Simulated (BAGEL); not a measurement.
**B3LYP/def2-SVP (density fitting with qzvpp-jkfit) run of Ge2H6 (Ge(GeH3)H3)**

What is the energy change on altering one bond length of Ge2H6 (Ge(GeH3)H3) at B3LYP/def2-SVP (density fitting with qzvpp-jkfit)? 

The calculation is run with BAGEL 1.2.2.

## Step 1: The system as given

Ge2H6: 8 atoms, total charge 0, spin state singlet. As SMILES, `[H][Ge]([H])([H])[GeH3]`. The shape comes from GFN2-xTB, which is rough for such elements, and wasn't checked as a minimum.

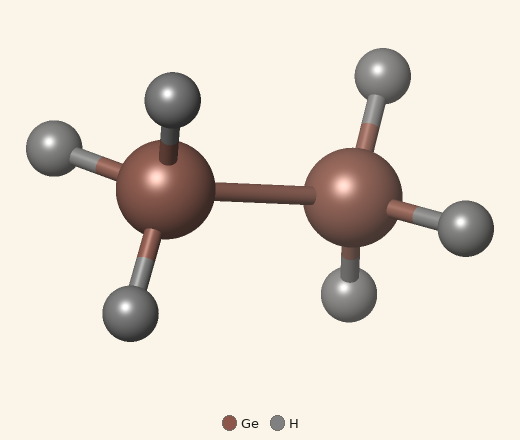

Viewed from a chosen angle; germanium brown, hydrogen grey.

## Step 2: A single-point energy at B3LYP/def2-SVP (density fitting with qzvpp-jkfit)

File dft.json:

```json
{ "bagel" : [

{
  "title" : "molecule",
  "basis" : "svp",
  "df_basis" : "qzvpp-jkfit",
  "angstrom" : true,
  "geometry" : [
    { "atom" : "Ge", "xyz" : [   -0.003060,    0.007410,   -1.181420 ] },
    { "atom" : "Ge", "xyz" : [    0.002720,   -0.006290,    1.181150 ] },
    { "atom" : "H", "xyz" : [    0.802050,    1.112210,    1.775620 ] },
    { "atom" : "H", "xyz" : [    0.577430,   -1.264360,    1.754610 ] },
    { "atom" : "H", "xyz" : [   -1.366140,    0.120300,    1.775810 ] },
    { "atom" : "H", "xyz" : [    1.373270,   -0.009620,   -1.772570 ] },
    { "atom" : "H", "xyz" : [   -0.675890,    1.213330,   -1.760140 ] },
    { "atom" : "H", "xyz" : [   -0.710380,   -1.172980,   -1.773050 ] }
  ]
},
{
  "title" : "ks",
  "xc_func" : "b3lyp"
},
{
  "title" : "print",
  "file" : "orbitals.molden",
  "orbitals" : true
}

]}
```

Command:

```console
$ BAGEL_NUM_THREADS=1 BAGEL dft.json > dft.out
```

Standard output:

```text
* using 1 threads per process

  ===============================================================
  ===============================================================

  *** Geometry ***

  { "atom" : "Ge", "xyz" : [     -0.005783,      0.014003,     -2.232560 ] },
  { "atom" : "Ge", "xyz" : [      0.005140,     -0.011886,      2.232050 ] },
  { "atom" : "H", "xyz" : [      1.515655,      2.101772,      3.355436 ] },
  { "atom" : "H", "xyz" : [      1.091185,     -2.389294,      3.315732 ] },
  { "atom" : "H", "xyz" : [     -2.581630,      0.227334,      3.355795 ] },
  { "atom" : "H", "xyz" : [      2.595104,     -0.018179,     -3.349672 ] },
  { "atom" : "H", "xyz" : [     -1.277247,      2.292861,     -3.326183 ] },
  { "atom" : "H", "xyz" : [     -1.342424,     -2.216611,     -3.350579 ] },

  Number of auxiliary basis functions:      640

  Since a DF basis is specified, we compute 2- and 3-index integrals:
    o Being stored without compression. Storage requirement is 0.045 GB

  Number of basis functions:       94
  Number of electrons      :       70

    * METHOD: MOLECULE                             0.39

  *** Kohn-Sham DFT ***

    * Removing 12695 points whose weight is below 1.00e-10
    * Grid points: 106553

  === Nuclear Repulsion ===
   330.9218125690

       - DIIS with orbital gradients will be used.

  === KS iteration (b3lyp / svp) ===
      0      -4099.88048814          0.11160095           0.58
      1      -3981.40126689          0.34470569           0.58
      2      -4115.98685616          0.13797481           0.59
      3      -4153.64193392          0.06980228           0.59
      4      -4156.85410650          0.02570849           0.59
      5      -4157.06879707          0.01440635           0.59
      6      -4157.16203638          0.00346436           0.59
      7      -4157.16848340          0.00076740           0.58
      8      -4157.16867848          0.00022082           0.59
      9      -4157.16871372          0.00002860           0.59
     10      -4157.16871424          0.00000445           0.59
     11      -4157.16871426          0.00000137           0.55
     12      -4157.16871426          0.00000061           0.59
     13      -4157.16871426          0.00000009           0.59
     14      -4157.16871426          0.00000002           0.54
     15      -4157.16871426          0.00000001           0.56
    * SCF iteration converged.

    * Permanent dipole moment:
           (    0.000146,    -0.000635,     0.000571) a.u.

    * METHOD: KS                                   9.73

    * METHOD: PRINT                                0.02

  ===============================================================
```

Wall time 11 s (1 thread of Arm Neoverse V2, shared host); peak memory 0.53 GiB.

## Step 3: The distorted shape

File calc.json:

```json
{ "bagel": [

{
  "title": "molecule",
  "basis": "svp",
  "df_basis": "qzvpp-jkfit",
  "angstrom": true,
  "geometry": [
    { "atom": "Ge", "xyz": [    1.639596,   -0.144500,   -1.895023 ] },
    { "atom": "Ge", "xyz": [    1.645376,   -0.158200,    0.467547 ] },
    { "atom": "H", "xyz": [    2.444706,    0.960300,    1.062017 ] },
    { "atom": "H", "xyz": [    2.220086,   -1.416270,    1.041007 ] },
    { "atom": "H", "xyz": [   -1.366140,    0.120300,    1.775810 ] },
    { "atom": "H", "xyz": [    3.015926,   -0.161530,   -2.486173 ] },
    { "atom": "H", "xyz": [    0.966766,    1.061420,   -2.473743 ] },
    { "atom": "H", "xyz": [    0.932276,   -1.324890,   -2.486653 ] }
  ]
},
{ "title": "ks", "xc_func": "b3lyp" },
{ "title": "print", "file": "orbitals.molden", "orbitals": true }

]}
```

Command:

```console
$ BAGEL_NUM_THREADS=1 BAGEL calc.json > calc.out
```

Standard output:

```text
* using 1 threads per process

  ===============================================================
  ===============================================================

  *** Geometry ***

  { "atom" : "Ge", "xyz" : [      3.098387,     -0.273065,     -3.581074 ] },
  { "atom" : "Ge", "xyz" : [      3.109310,     -0.298955,      0.883536 ] },
  { "atom" : "H", "xyz" : [      4.619825,      1.814704,      2.006921 ] },
  { "atom" : "H", "xyz" : [      4.195355,     -2.676362,      1.967218 ] },
  { "atom" : "H", "xyz" : [     -2.581630,      0.227334,      3.355795 ] },
  { "atom" : "H", "xyz" : [      5.699274,     -0.305247,     -4.698186 ] },
  { "atom" : "H", "xyz" : [      1.826923,      2.005793,     -4.674697 ] },
  { "atom" : "H", "xyz" : [      1.761746,     -2.503679,     -4.699093 ] },

  Number of auxiliary basis functions:      640

  Since a DF basis is specified, we compute 2- and 3-index integrals:
    o Being stored without compression. Storage requirement is 0.045 GB

  Number of basis functions:       94
  Number of electrons      :       70

    * METHOD: MOLECULE                             0.40

  *** Kohn-Sham DFT ***

    * Removing 11769 points whose weight is below 1.00e-10
    * Grid points: 107479

  === Nuclear Repulsion ===
   322.8462138916

       - DIIS with orbital gradients will be used.

  === KS iteration (b3lyp / svp) ===
      0      -4099.55114335          0.11111696           0.57
      1      -3974.76937726          0.35635656           0.56
      2      -4106.56365689          0.13616077           0.55
      3      -4042.62449066          0.16045704           0.55
      4      -4044.79076297          0.19892929           0.56
      5      -4155.51503278          0.04895360           0.55
      6      -4156.59165723          0.02245427           0.55
      7      -4156.75852367          0.00861834           0.55
      8      -4156.90441251          0.00748217           0.55
      9      -4156.97823068          0.00500038           0.56
     10      -4156.97498469          0.00527023           0.55
     11      -4156.97389005          0.00532791           0.55
     12      -4156.97557118          0.00529596           0.55
     13      -4157.02144508          0.00120884           0.56
     14      -4157.02130152          0.00112841           0.56
     15      -4157.02202691          0.00037830           0.56
     16      -4157.02219774          0.00017068           0.55
     17      -4157.02222933          0.00007342           0.54
     18      -4157.02223654          0.00001739           0.56
     19      -4157.02223666          0.00000462           0.55
     20      -4157.02223668          0.00000173           0.54
     21      -4157.02223668          0.00000125           0.53
     22      -4157.02223668          0.00000005           0.54
     23      -4157.02223668          0.00000008           0.54
     24      -4157.02223668          0.00000001           0.53
     25      -4157.02223668          0.00000000           0.54
    * SCF iteration converged.

    * Permanent dipole moment:
           (   -0.933529,     0.082545,     0.559580) a.u.

    * METHOD: KS                                  14.76

    * METHOD: PRINT                                0.02

  ===============================================================
```

Wall time 16 s (1 thread of Arm Neoverse V2, shared host); peak memory 0.54 GiB.

## Step 4: Outcome

At B3LYP/def2-SVP (density fitting with qzvpp-jkfit):

| quantity | value |
| --- | --- |
| first shape: total energy | -4157.16871 Eh |
| first shape: dipole moment | 0.00 D |
| first shape: HOMO energy | -8.33 eV |
| first shape: LUMO energy | 0.56 eV |
| first shape: HOMO–LUMO gap | 8.89 eV |
| distorted shape: total energy | -4157.02224 Eh |
| distorted shape: dipole moment | 2.77 D |
| distorted shape: HOMO energy | -6.26 eV |
| distorted shape: LUMO energy | -3.96 eV |
| distorted shape: HOMO–LUMO gap | 2.30 eV |
| energy change with the Ge2–H5 bond stretched from 1.498 to 3.295 Å | 3.986 eV |

**Reading.** One bond (distorted shape) is far stretched, which a spin-restricted single reference describes badly; a broken-symmetry solution may lie lower. With the Ge2–H5 bond stretched from 1.498 to 3.295 Å the energy rises by 3.99 eV (385 kJ/mol). The first shape isn't relaxed at this level, so the change isn't measured from a minimum. A restricted reference can't describe the breaking bond well at this length.
